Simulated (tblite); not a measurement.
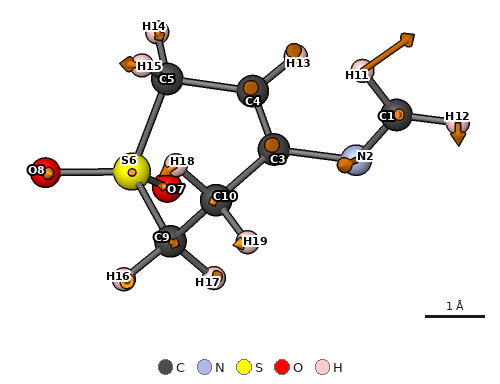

A relaxation of C$_{6}$H$_{9}$NO$_{2}$S. The starting structure is drawn; orange arrows show the displacements, magnified 2 times. The two geometries are superimposed by the best rigid fit.

The picture is a ball-and-stick view, seen at a tilt.

Level of theory: tblite 0.8.0, GFN2-xTB geometry optimisation, gas phase. 

> Atoms of which element are displaced furthest, and by how much?

Hydrogen: up to 0.74 Å, against 0.44 Å for nitrogen.

> What did the optimiser do to the structure, and how much energy did it gain?

H11 moves most after the best rigid fit: 0.74 Å. By element the largest moves are H 0.74 Å, N 0.44 Å, C 0.26 Å, O 0.14 Å, S 0.06 Å. Near-neighbour distances that change, for instance: S6–O7 1.500 → 1.436 Å, C1–N2 1.319 → 1.256 Å, N2–C3 1.432 → 1.376 Å, C5–S6 1.791 → 1.841 Å. Among the angles between lasting bonds that change: N2–C1–H11 114.5° → 124.4°, N2–C3–C4 114.6° → 124.2°, H11–C1–H12 125.0° → 117.5°. Groups turn about N2–C3 by about 40°. The energy falls by 0.882 eV in 71 geometry steps. The run took 0.68 s on 1 thread of Intel(R) Xeon(R) Platinum 8375C CPU @ 2.90GHz, on a shared host.
